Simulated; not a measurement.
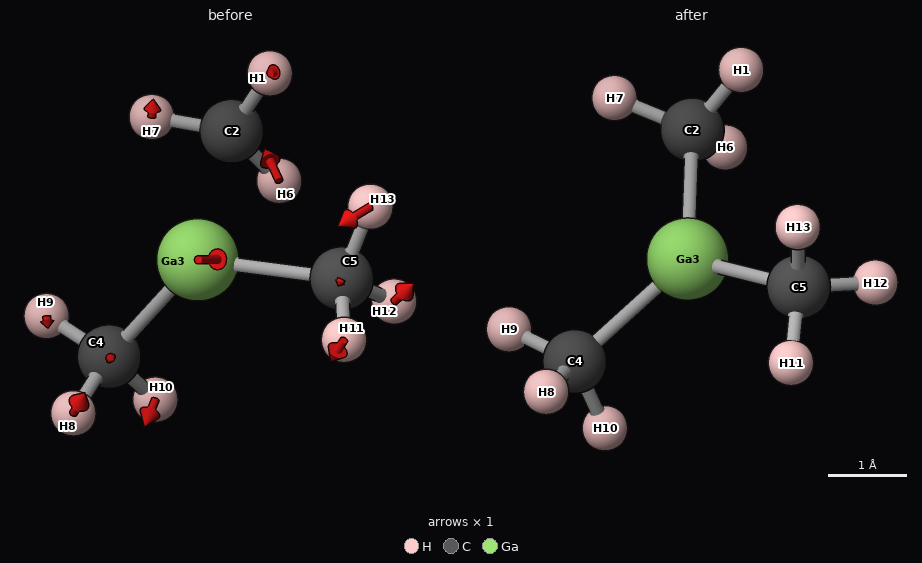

The structure of C3H9Ga before (left) and after (right) a relaxation, at one scale. The red arrows give the displacements, at their true length.

The picture is a ball-and-stick view, seen at a tilt.



These are results of RKS PBE0-D4/def2-TZVP, not measurements.

Input
```yaml
crystal:
  periodic: [false, false, false]
  atoms:
    - {symbol: H, position_ang: [0.438230, -1.687481, 1.741539]}
    - {symbol: C, position_ang: [-0.400506, -1.702238, 1.058551]}
    - {symbol: Ga, position_ang: [-0.161768, 0.566044, 0.186667]}
    - {symbol: C, position_ang: [-1.504692, 0.477083, -1.260002]}
    - {symbol: C, position_ang: [-0.236922, 1.540585, 1.894501]}
    - {symbol: H, position_ang: [-1.398914, -1.578759, 1.461100]}
    - {symbol: H, position_ang: [-0.287237, -2.237107, 0.124402]}
    - {symbol: H, position_ang: [-1.413700, 1.357893, -1.901907]}
    - {symbol: H, position_ang: [-1.374543, -0.407180, -1.886424]}
    - {symbol: H, position_ang: [-2.516709, 0.464956, -0.850488]}
    - {symbol: H, position_ang: [-0.220847, 2.617460, 1.705758]}
    - {symbol: H, position_ang: [-1.147339, 1.313639, 2.452553]}
    - {symbol: H, position_ang: [0.628778, 1.290857, 2.509588]}
basis:
  gaussian: {orbitals: def2-TZVP}
hamiltonian: {xc: pbe0, dispersion: d4}
relax: {f_tol: 0.005, max_steps: 200}
```

Command:
```bash
dft run in.yaml --threads 4 --pin off --events-out ev --progress --plain --max-ram 66560MiB --backend cuda --devices 0, --max-vram 37GiB
```

**What changed between the two?**

Ga3 moves most after the best rigid fit: 0.78 Å. Largest moves by element: Ga 0.78 Å, H 0.61 Å, C 0.12 Å. Among the contacts that change: C2–Ga3 2.442 → 1.976 Å, C2–H6 1.084 → 1.095 Å, C2–H7 1.082 → 1.092 Å, Ga3–C5 1.968 → 1.976 Å. New bonds form, among them: C2–Ga3 (2.44 → 1.98 Å). Among the angles between lasting bonds that change: H6–C2–H7 118.3° → 106.9°, H1–C2–H6 118.6° → 107.5°, H1–C2–H7 118.1° → 108.9°. Among other motions, groups turn about Ga3–C5 by about 70°, Ga3–C4 by about 40°. After 22 accepted moves (27 points after the start) the energy has fallen by 43.6 kcal/mol. The largest force component goes from 3.3 to 0.001 eV/Å. The line search rejected the trial steps at points 10, 12, 13, 16, 19 of the run, counted from 0. The forces were under the threshold at step 7 (counted from 0), but the run went on from there. The run took about 28 s of wall time on a shared GPU.

Hardware used: one NVIDIA H100 GPU, with 4 threads of AMD EPYC 7R13. The host and GPU were shared with other jobs. The program was a development build.
